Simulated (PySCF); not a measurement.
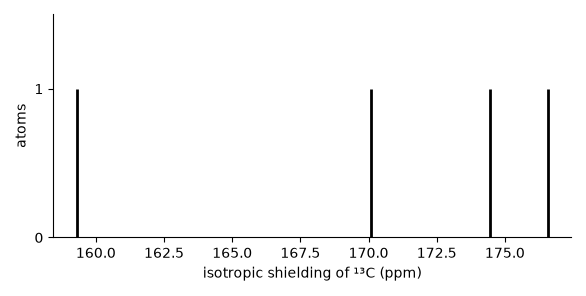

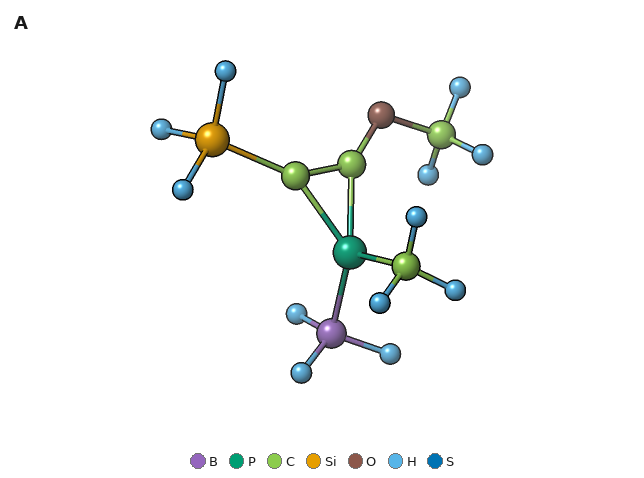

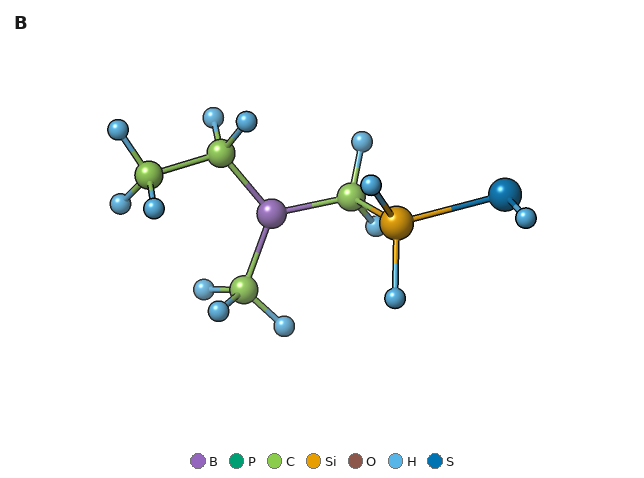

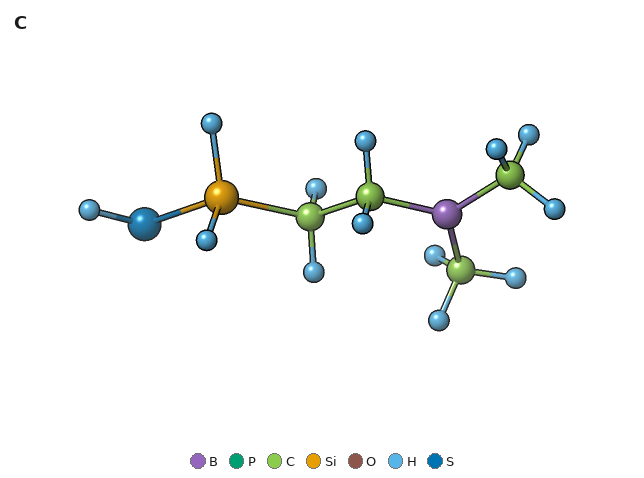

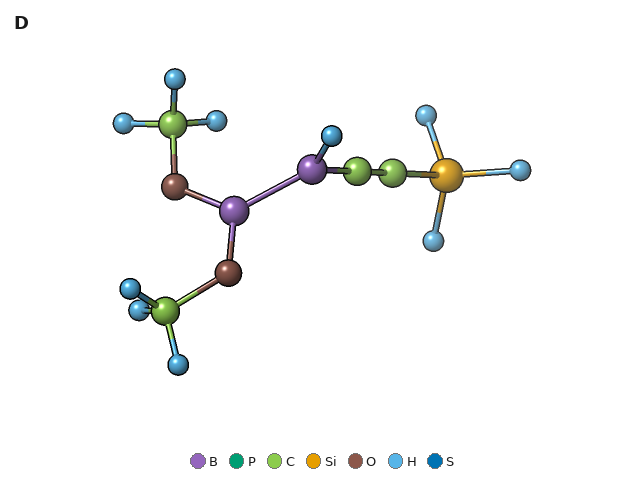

The sticks are computed shieldings of one of the molecules, for one fixed geometry (GFN2-xTB) with near-equal lines merged to their mean. Low shielding means a high chemical shift. Method: GIAO PBE0/pcSseg-1 NMR shielding, non-relativistic, gas phase (PySCF 2.14.0).

Match the spectrum to a structure.

C, `CB(C)CC[SiH2]S`. Its 4 C atoms give lines at 159.3, 170.1, 174.4, 176.6 ppm.

The geometry is semi-empirical. Around B, Si such bond lengths and angles can be off by a tenth of an ångström or more and by several degrees, and values that hang on the shape move with them.

Cost: 4 timed runs behind this (PBE0/pcSseg-1 NMR shielding; inputs of 19 to 20 atoms) took 25 to 50 s of wall time each, on one thread of Arm Neoverse V2 or Intel Xeon Platinum 8488C. The hosts were shared with other jobs.
